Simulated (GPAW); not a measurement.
## MgBr2 (2H monolayer): sheet polarisability

Aim: the sheet polarisability of MgBr2 (2H monolayer), with and without local fields.

Program: GPAW 26.7.0. Level of theory: PBE and many-body steps on it, plane waves. Results are calculated unless marked as measured.

## Step 1: Starting point

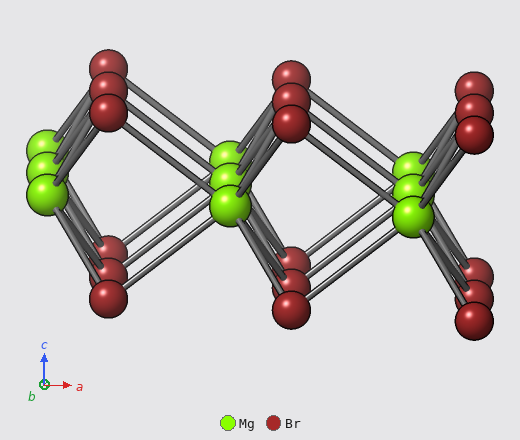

The starting structure, seen nearly edge on (magnesium green, bromine red). 3×3×1 cells are drawn.

The cell holds 3 atoms: 1 Mg and 2 Br. Cell: a = 3.776 Å, b = 3.776 Å, c = 14.300 Å, α = 90.0°, β = 90.0°, γ = 120.0°. Vacuum lies along c.

Structure file:

```
Mg Br
1.0
     3.77599    0.00000    0.00000
    -1.88799    3.27010    0.00000
     0.00000    0.00000   14.30000
Mg Br
1 2
Direct
  0.33333 0.66667 0.50000
  0.66667 0.33333 0.61695
  0.66667 0.33333 0.38305
```

The structure was relaxed with PBE. The runs that relaxed it are not among those shown.

## Step 2: Empty states on the mesh, 12×12×1 mesh, 76 bands

This step: GPAW 26.7.0; DFT, PBE, plane waves, PAW.

The sums over transitions need many empty states on a uniform mesh; this step solves for them.

The input, run.py:

```python
import json
import numpy as np
from gpaw.mpi import world
from gpaw import GPAW

calc = GPAW('gs.gpw').fixed_density(kpts={'size': (12, 12, 1), 'gamma': True},
    nbands=88,
    convergence={'bands': 76},
    txt='nscf.txt')
calc.write('full.gpw', mode='all')
res = {}
kpts = calc.get_ibz_k_points()
res['kpts'] = kpts
res['eigenvalues'] = [calc.get_eigenvalues(kpt=k) for k in range(len(kpts))]
res['n_electrons'] = calc.get_number_of_electrons()

if world.rank == 0:
    with open('result.json', 'w') as f:
        json.dump(res, f, default=lambda x: x.tolist())
```

Run with:

```console
mpirun -n 8 gpaw python run.py
```

Numbers of over 12 decimals in the logs are rounded to 6 here.

Output:

```text
Diagonalizing LCAO Hamiltonian
Converting LCAO to pw mode
convergence criteria:
- Maximum integral of absolute [eigenst]ate change: 4e-08 eV^2 / valence electron
maximum number of iterations: 100

SCF iterations
|iter     |     time |      energy | eigst |  dens |
|iter:   1|  |             | +3.86 |       |
|iter:   2|  |             | +2.61 |       |
|iter:   3|  |             | +1.61 |       |
[...]
|iter:  12|  |             | -6.70 |       |
|iter:  13|  |             | -7.17 |       |
|iter:  14|  |             | -7.61c|       |
SCF steps: 14
  __  _  _
 | _ |_)|_||  |
 |__||  | ||/\| - 26.7.0

Input parameters:
  mode=PW(ecut=450.000000),
  convergence={'bands': 76},
  gpts=array([20, 20, 70]),
  kpts=MonkhorstPack(size=(12, 12, 1), gamma=True),
  maxiter=100,
  nbands=88,
  occupations=Occupations(name='fermi-dirac', width=0.001, fixmagmom=False),
  parallel={},
  xc=XC(name='PBE')
# Writing to full.gpw (mode='all')
  [... matrices ...]

timing:  # [seconds]
  Total: 0.109  # ━━━━━━━━━━━━━━━━━━━━━━━━━━━━━━━━━━━━━━━━━━━━━━━━━━━━━━━━━━━
```

The job ended after 22 s (8 MPI ranks of Arm Neoverse V2, shared host; peak memory 1.5 GiB).

This step gave:

* gap: 3.759 eV
* k of the valence top: 0, 0, 0
* k of the conduction bottom: 0, 0, 0
* least direct gap: 3.759 eV
* k points computed: 19
* lowest point of the top converged band, above the valence top: 30.47 eV

On this mesh the gap is 3.759 eV.

## Step 3: RPA response

The response function is computed on a frequency grid, with local fields up to the given cutoff.

This step: linear response, RPA, on PBE, plane waves, PAW.

The input, run.py:

```python
import json
import numpy as np
from gpaw.mpi import world
from gpaw.response.df import DielectricFunction

df = DielectricFunction('full.gpw',
    ecut=50,
    nbands=76,
    eta=0.2,
    frequencies={'type': 'nonlinear', 'domega0': 0.05, 'omega2': 10.0},
    intraband=False,
    truncation='2D',
    txt='df.txt')
res = {'optical': {}, 'eels': []}
for d in 'x':
    y0, y = df.get_polarizability(direction=d, xc='RPA', filename=None)
    res['optical'][d] = [y0.real, y0.imag, y.real, y.imag]
res['w'] = df.get_frequencies()
for q_c in [[0.0833333333, 0, 0], [0.25, 0, 0], [0.5, 0, 0], [0.75, 0, 0], [1.25, 0, 0]]:
    res['eels'].append(df.get_eels_spectrum(q_c=q_c, xc='RPA', filename=None))

if world.rank == 0:
    with open('result.json', 'w') as f:
        json.dump(res, f, default=lambda x: x.tolist())
```

Run with:

```console
mpirun -n 8 gpaw python run.py
```

Output:

```text
Using integrator: PointIntegrator
NonLinearFrequencyDescriptor(from 0.000 to 107.066 eV, 395 points)
Nonperiodic BCs:  [False False  True]
Using integrator: PointIntegrator
NonLinearFrequencyDescriptor(from 0.000 to 107.066 eV, 395 points)
Nonperiodic BCs:  [False False  True]

Calculating chi0 body with:
    Ground state adapter containing:
    Number of spins: 1
    Number of kpoints: 144
    Number of irreducible kpoints: 19
    Number of completely occupied states: 12
    Number of partially occupied states: 12
    Occupied states memory: 5.126953125 M / cpu

    Linear response parametrization:
    q_c: [0.0, 0.0, 0.0]
    Number of frequency points: 395
    Planewave cutoff: 50.0
    Number of bands: 76
    Number of planewaves: 137
    Broadening (eta): 0.2
    comm.size: 8
    kncomm.size: 8
    blockcomm.size: 1

    Memory estimate of potentially large arrays:
        chi0_wGG: 113.124924 M / cpu
Integrating chi0 body.

Symmetries of q_c:
    Direct symmetries (Uq -> q): 12
    Indirect symmetries (TUq -> q): 12
In total 24 allowed symmetries.

  [... matrices ...]
19 groups of equivalent kpoints. 86.805556% reduction.

Integral kind: spectral function

Calculating chi0 optical extensions with:
    Ground state adapter containing:
    Number of spins: 1
    Number of kpoints: 144
    Number of irreducible kpoints: 19
    Number of completely occupied states: 12
    Number of partially occupied states: 12
    Occupied states memory: 5.126953125 M / cpu

    Linear response parametrization:
    Number of frequency points: 395
    Planewave cutoff: 50.0
    Number of bands: 76
    Number of planewaves: 137
    Broadening (eta): 0.2
Integrating chi0 head and wings.

Symmetries of q_c:
    Direct symmetries (Uq -> q): 12
    Indirect symmetries (TUq -> q): 12
In total 24 allowed symmetries.

  [... matrices ...]
19 groups of equivalent kpoints. 86.805556% reduction.

Integral kind: spectral function wings

Calculating chi0 body with:
    Ground state adapter containing:
    Number of spins: 1
    Number of kpoints: 144
    Number of irreducible kpoints: 19
    Number of completely occupied states: 12
    Number of partially occupied states: 12
    Occupied states memory: 5.126953125 M / cpu

    Linear response parametrization:
    q_c: [0.0833333333, 0.0, 0.0]
    Number of frequency points: 395
    Planewave cutoff: 50.0
    Number of bands: 76
    Number of planewaves: 139
    Broadening (eta): 0.2
    comm.size: 8
    kncomm.size: 8
    blockcomm.size: 1

    Memory estimate of potentially large arrays:
        chi0_wGG: 116.451950 M / cpu
Integrating chi0 body.

Symmetries of q_c:
    Direct symmetries (Uq -> q): 4
    Indirect symmetries (TUq -> q): 0
In total 4 allowed symmetries.

  [... matrices ...]
78 groups of equivalent kpoints. 45.833333% reduction.

Integral kind: spectral function

[... 4 further calls ...]
```

Wall time 30 s (8 MPI ranks); peak memory 4.1 GiB; 3.9 min of CPU time.

Numbers from this step:

```yaml
static_polarisability_of_the_sheet_a: 1.227
the_same_without_local_fields: 1.558
```

The static value is 1.23.

RPA, broadening 0.2 eV. The Im polarisability of the sheet by photon energy; read off at these points:

| photon energy (eV) | xx, no local fields (Å) | xx, local fields (Å) |
| --- | --- | --- |
| 0.00 | 0 | 0 |
| 2.50 | 0.0406 | 0.0321 |
| 5.00 | 0.936 | 0.820 |
| 7.50 | 3.25 | 2.12 |
| 8.00 | 3.70 | 2.39 |
| 8.40 | 3.51 | 2.58 |
| 10.00 | 1.44 | 1.02 |
| 11.00 | 1.91 | 1.24 |
| 12.50 | 1.10 | 1.02 |
| 15.00 | 0.449 | 0.532 |
| 17.50 | 0.281 | 0.301 |
| 20.00 | 0.215 | 0.197 |
| 22.50 | 0.146 | 0.226 |
| 25.00 | 0.0803 | 0.157 |
| 27.50 | 0.0485 | 0.136 |
| 30.00 | 0.0360 | 0.132 |
| 32.50 | 0.0160 | 0.156 |
| 35.00 | 0.00365 | 0.0212 |
| 37.50 | 0.00227 | 0.00394 |

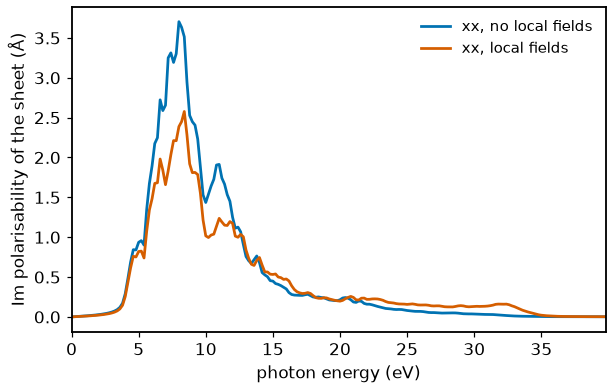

Im polarisability of the sheet against photon energy.

## Step 4: RPA response, local-field cutoff (12×12×1 mesh, 76 bands, screening to 5 eV, broadening 0.2 eV)

run.py, as its differences from that of step 3:

```diff
@@ -6,3 +6,3 @@
 df = DielectricFunction('full.gpw',
-    ecut=50,
+    ecut=5,
     nbands=76,
@@ -18,3 +18,3 @@
 res['w'] = df.get_frequencies()
-for q_c in [[0.0833333333, 0, 0], [0.25, 0, 0], [0.5, 0, 0], [0.75, 0, 0], [1.25, 0, 0]]:
+for q_c in [[0.5, 0, 0]]:
     res['eels'].append(df.get_eels_spectrum(q_c=q_c, xc='RPA', filename=None))
```

Run with:

```console
mpirun -n 8 gpaw python run.py
```

Output:

```text
Using integrator: PointIntegrator
NonLinearFrequencyDescriptor(from 0.000 to 107.066 eV, 395 points)
Nonperiodic BCs:  [False False  True]
Using integrator: PointIntegrator
NonLinearFrequencyDescriptor(from 0.000 to 107.066 eV, 395 points)
Nonperiodic BCs:  [False False  True]

Calculating chi0 body with:
    Ground state adapter containing:
    Number of spins: 1
    Number of kpoints: 144
    Number of irreducible kpoints: 19
    Number of completely occupied states: 12
    Number of partially occupied states: 12
    Occupied states memory: 5.126953125 M / cpu

    Linear response parametrization:
    q_c: [0.0, 0.0, 0.0]
    Number of frequency points: 395
    Planewave cutoff: 5.0
    Number of bands: 76
    Number of planewaves: 5
    Broadening (eta): 0.2
    comm.size: 8
    kncomm.size: 8
    blockcomm.size: 1

    Memory estimate of potentially large arrays:
        chi0_wGG: 0.150681 M / cpu
Integrating chi0 body.

Symmetries of q_c:
    Direct symmetries (Uq -> q): 12
    Indirect symmetries (TUq -> q): 12
In total 24 allowed symmetries.

  [... matrices ...]
19 groups of equivalent kpoints. 86.805556% reduction.

Integral kind: spectral function

Calculating chi0 optical extensions with:
    Ground state adapter containing:
    Number of spins: 1
    Number of kpoints: 144
    Number of irreducible kpoints: 19
    Number of completely occupied states: 12
    Number of partially occupied states: 12
    Occupied states memory: 5.126953125 M / cpu

    Linear response parametrization:
    Number of frequency points: 395
    Planewave cutoff: 5.0
    Number of bands: 76
    Number of planewaves: 5
    Broadening (eta): 0.2
Integrating chi0 head and wings.

Symmetries of q_c:
    Direct symmetries (Uq -> q): 12
    Indirect symmetries (TUq -> q): 12
In total 24 allowed symmetries.

  [... matrices ...]
19 groups of equivalent kpoints. 86.805556% reduction.

Integral kind: spectral function wings

Calculating chi0 body with:
    Ground state adapter containing:
    Number of spins: 1
    Number of kpoints: 144
    Number of irreducible kpoints: 19
    Number of completely occupied states: 12
    Number of partially occupied states: 12
    Occupied states memory: 5.126953125 M / cpu

    Linear response parametrization:
    q_c: [0.5, 0.0, 0.0]
    Number of frequency points: 395
    Planewave cutoff: 5.0
    Number of bands: 76
    Number of planewaves: 6
    Broadening (eta): 0.2
    comm.size: 8
    kncomm.size: 8
    blockcomm.size: 1

    Memory estimate of potentially large arrays:
        chi0_wGG: 0.216980 M / cpu
Integrating chi0 body.

Symmetries of q_c:
    Direct symmetries (Uq -> q): 4
    Indirect symmetries (TUq -> q): 4
In total 8 allowed symmetries.

  [... matrices ...]
43 groups of equivalent kpoints. 70.138889% reduction.

Integral kind: spectral function
```

Elapsed: 6.6 s, on 8 MPI ranks; peak memory 2.1 GiB; 51 s of CPU time.

Numbers from this step:

```yaml
static_polarisability_of_the_sheet_a: 1.558
the_same_without_local_fields: 1.558
```

The static value is 1.56.

RPA, broadening 0.2 eV. The Im polarisability of the sheet by photon energy; read off at these points:

| photon energy (eV) | xx, no local fields (Å) | xx, local fields (Å) |
| --- | --- | --- |
| 0.0 | 0 | 0 |
| 2.0 | 0.0279 | 0.0279 |
| 4.0 | 0.290 | 0.290 |
| 6.0 | 1.89 | 1.89 |
| 8.0 | 3.70 | 3.70 |
| 10.0 | 1.44 | 1.44 |
| 11.0 | 1.91 | 1.91 |
| 12.0 | 1.25 | 1.25 |
| 14.0 | 0.683 | 0.683 |
| 16.0 | 0.350 | 0.350 |
| 18.0 | 0.250 | 0.250 |
| 20.0 | 0.215 | 0.215 |
| 22.0 | 0.159 | 0.159 |
| 24.0 | 0.0947 | 0.0947 |
| 26.0 | 0.0689 | 0.0689 |
| 28.0 | 0.0496 | 0.0496 |
| 30.0 | 0.0360 | 0.0360 |
| 32.0 | 0.0210 | 0.0210 |
| 34.0 | 0.00691 | 0.00691 |
| 36.0 | 0.00280 | 0.00280 |
| 38.0 | 0.00219 | 0.00219 |

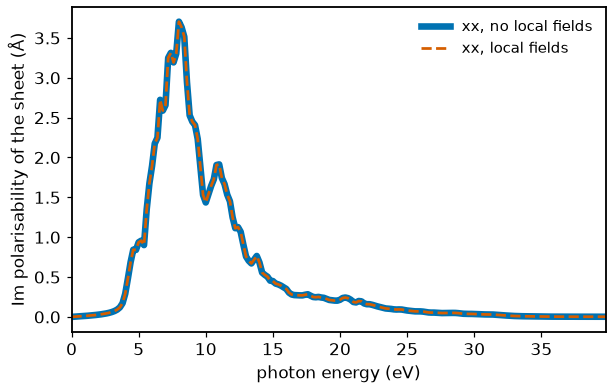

Im polarisability of the sheet against photon energy.

## Step 5: RPA response, fewer bands (12×12×1 mesh, 17 bands, screening to 50 eV, broadening 0.2 eV)

run.py, as its differences from that of step 4:

```diff
@@ -6,4 +6,4 @@
 df = DielectricFunction('full.gpw',
-    ecut=5,
-    nbands=76,
+    ecut=50,
+    nbands=17,
     eta=0.2,
@@ -18,3 +18,3 @@
 res['w'] = df.get_frequencies()
-for q_c in [[0.5, 0, 0]]:
+for q_c in []:
     res['eels'].append(df.get_eels_spectrum(q_c=q_c, xc='RPA', filename=None))
```

Run with:

```console
mpirun -n 8 gpaw python run.py
```

Output:

```text
Using integrator: PointIntegrator
NonLinearFrequencyDescriptor(from 0.000 to 84.961 eV, 377 points)
Nonperiodic BCs:  [False False  True]
Using integrator: PointIntegrator
NonLinearFrequencyDescriptor(from 0.000 to 84.961 eV, 377 points)
Nonperiodic BCs:  [False False  True]

Calculating chi0 body with:
    Ground state adapter containing:
    Number of spins: 1
    Number of kpoints: 144
    Number of irreducible kpoints: 19
    Number of completely occupied states: 12
    Number of partially occupied states: 12
    Occupied states memory: 5.126953125 M / cpu

    Linear response parametrization:
    q_c: [0.0, 0.0, 0.0]
    Number of frequency points: 377
    Planewave cutoff: 50.0
    Number of bands: 17
    Number of planewaves: 137
    Broadening (eta): 0.2
    comm.size: 8
    kncomm.size: 8
    blockcomm.size: 1

    Memory estimate of potentially large arrays:
        chi0_wGG: 107.969864 M / cpu
Integrating chi0 body.

Symmetries of q_c:
    Direct symmetries (Uq -> q): 12
    Indirect symmetries (TUq -> q): 12
In total 24 allowed symmetries.

  [... matrices ...]
19 groups of equivalent kpoints. 86.805556% reduction.

Integral kind: spectral function

Calculating chi0 optical extensions with:
    Ground state adapter containing:
    Number of spins: 1
    Number of kpoints: 144
    Number of irreducible kpoints: 19
    Number of completely occupied states: 12
    Number of partially occupied states: 12
    Occupied states memory: 5.126953125 M / cpu

    Linear response parametrization:
    Number of frequency points: 377
    Planewave cutoff: 50.0
    Number of bands: 17
    Number of planewaves: 137
    Broadening (eta): 0.2
Integrating chi0 head and wings.

Symmetries of q_c:
    Direct symmetries (Uq -> q): 12
    Indirect symmetries (TUq -> q): 12
In total 24 allowed symmetries.

  [... matrices ...]
19 groups of equivalent kpoints. 86.805556% reduction.

Integral kind: spectral function wings
```

Run time: 5.4 s. Hardware: 8 MPI ranks; peak memory 3.6 GiB.

This step gave:

| Quantity | Value |
| --- | --- |
| static polarisability of the sheet (Å) | 1.044 |
| the same without local fields | 1.167 |

## Step 6: RPA response, scissors (12×12×1 mesh, 76 bands, screening to 50 eV, broadening 0.2 eV)

run.py, as its differences from that of step 5:

```diff
@@ -7,3 +7,3 @@
     ecut=50,
-    nbands=17,
+    nbands=76,
     eta=0.2,
@@ -12,2 +12,3 @@
     truncation='2D',
+    eshift=0.5,
     txt='df.txt')
```

Run with:

```console
mpirun -n 8 gpaw python run.py
```

Output:

```text
Using integrator: PointIntegrator
NonLinearFrequencyDescriptor(from 0.000 to 107.066 eV, 395 points)
Nonperiodic BCs:  [False False  True]
Using integrator: PointIntegrator
NonLinearFrequencyDescriptor(from 0.000 to 107.066 eV, 395 points)
Nonperiodic BCs:  [False False  True]

Calculating chi0 body with:
    Ground state adapter containing:
    Number of spins: 1
    Number of kpoints: 144
    Number of irreducible kpoints: 19
    Number of completely occupied states: 12
    Number of partially occupied states: 12
    Occupied states memory: 5.126953125 M / cpu

[...]
Number of spins: 1
    Number of kpoints: 144
    Number of irreducible kpoints: 19
    Number of completely occupied states: 12
    Number of partially occupied states: 12
    Occupied states memory: 5.126953125 M / cpu

    Linear response parametrization:
    Number of frequency points: 395
    Planewave cutoff: 50.0
    Number of bands: 76
    Number of planewaves: 137
    Broadening (eta): 0.2
Integrating chi0 head and wings.

Symmetries of q_c:
    Direct symmetries (Uq -> q): 12
    Indirect symmetries (TUq -> q): 12
In total 24 allowed symmetries.

  [... matrices ...]
19 groups of equivalent kpoints. 86.805556% reduction.

Integral kind: spectral function wings
```

It took 7.4 s on 8 MPI ranks; peak memory 3.9 GiB.

Numbers from this step:

- static polarisability of the sheet (Å): 1.160
- the same without local fields: 1.465

The static value is 1.16.

## Step 7: RPA response, q off the mesh (12×12×1 mesh, 76 bands, screening to 30 eV, broadening 0.2 eV)

run.py, as its differences from that of step 6:

```diff
@@ -6,3 +6,3 @@
 df = DielectricFunction('full.gpw',
-    ecut=50,
+    ecut=30,
     nbands=76,
@@ -12,3 +12,2 @@
     truncation='2D',
-    eshift=0.5,
     txt='df.txt')
@@ -19,3 +18,3 @@
 res['w'] = df.get_frequencies()
-for q_c in []:
+for q_c in [[0.137, 0, 0]]:
     res['eels'].append(df.get_eels_spectrum(q_c=q_c, xc='RPA', filename=None))
```

Run with:

```console
mpirun -n 8 gpaw python run.py
```

Output:

```text
Using integrator: PointIntegrator
NonLinearFrequencyDescriptor(from 0.000 to 107.066 eV, 395 points)
Nonperiodic BCs:  [False False  True]
Using integrator: PointIntegrator
NonLinearFrequencyDescriptor(from 0.000 to 107.066 eV, 395 points)
Nonperiodic BCs:  [False False  True]

Calculating chi0 body with:
    Ground state adapter containing:
    Number of spins: 1
    Number of kpoints: 144
    Number of irreducible kpoints: 19
    Number of completely occupied states: 12
    Number of partially occupied states: 12
    Occupied states memory: 5.126953125 M / cpu

[...]
Number of frequency points: 395
    Planewave cutoff: 30.0
    Number of bands: 76
    Number of planewaves: 69
    Broadening (eta): 0.2
    comm.size: 8
    kncomm.size: 8
    blockcomm.size: 1

    Memory estimate of potentially large arrays:
        chi0_wGG: 28.695602 M / cpu
Integrating chi0 body.

Symmetries of q_c:
    Direct symmetries (Uq -> q): 4
    Indirect symmetries (TUq -> q): 0
In total 4 allowed symmetries.

  [... matrices ...]
78 groups of equivalent kpoints. 45.833333% reduction.

Integral kind: spectral function

--- the script ended with ---
ValueError: Requested k-point is not on the grid. Please check that your q-points of interest are commensurate with the k-point grid.
```

Elapsed: 16 s, on 8 MPI ranks; peak memory 2.4 GiB.

The run stopped with an error after 16 s.

The program's words: ValueError: Requested k-point is not on the grid. Please check that your q-points of interest are commensurate with the k-point grid.

The fault put into this input: q off the mesh.

## Step 8: The runs together

Times are wall times on 8 MPI ranks of Arm Neoverse V2, shared host, good to a factor of about two.

The polarisability of a sheet is α = (ε − 1) L / 4π, with L the height of the cell, and does not depend on L.

| run | static polarisability (Å) | without local fields | time |
| --- | --- | --- | --- |
| RPA response | 1.23 | 1.56 | 30 s |
| RPA response, local-field cutoff (12×12×1 mesh, 76 bands, screening to 5 eV, broadening 0.2 eV) | 1.56 | 1.56 | 6.6 s |
| RPA response, fewer bands (12×12×1 mesh, 17 bands, screening to 50 eV, broadening 0.2 eV) | 1.04 | 1.17 | 5.4 s |
| RPA response, scissors (12×12×1 mesh, 76 bands, screening to 50 eV, broadening 0.2 eV) | 1.16 | 1.46 | 7.4 s |

## Step 9: Results

| Quantity | Value |
| --- | --- |
| RPA response | static polarisability (Å) 1.23 |
| RPA response, local-field cutoff (12×12×1 mesh, 76 bands, screening to 5 eV, broadening 0.2 eV) | static polarisability (Å) 1.56 |
| RPA response, fewer bands (12×12×1 mesh, 17 bands, screening to 50 eV, broadening 0.2 eV) | static polarisability (Å) 1.04 |
| RPA response, scissors (12×12×1 mesh, 76 bands, screening to 50 eV, broadening 0.2 eV) | static polarisability (Å) 1.16 |

In words: In the optical limit the electronic static polarisability (Å) is 1.23, against 1.56 without local fields. RPA response, local-field cutoff (12×12×1 mesh, 76 bands, screening to 5 eV, broadening 0.2 eV): static polarisability (Å) = 1.56. RPA response, fewer bands (12×12×1 mesh, 17 bands, screening to 50 eV, broadening 0.2 eV): static polarisability (Å) = 1.04. RPA response, scissors (12×12×1 mesh, 76 bands, screening to 50 eV, broadening 0.2 eV): static polarisability (Å) = 1.16. ε(0) converges slowly with a Γ-centred mesh, and this one is not shown settled. Unless a shift is named, the levels are those of the density functional, and only a kernel with a long-range part can bind an exciton.

[Paths, hosts, dates, memory and timing lines, banners, echoed tables and standing remarks are left out of the program output.]

[Logs are printed without paths, hosts, clocks, repeated set-up lines and the standing remarks that a program may print on its own settings, such as how far it seeks lower states.]

[Runs of the session that timed out or met a known fault of the program may be left out.]

[Hosts, paths, dates, database ids (printed as entryN), source tags and the programs' standing remarks are cut or masked in the printed files.]
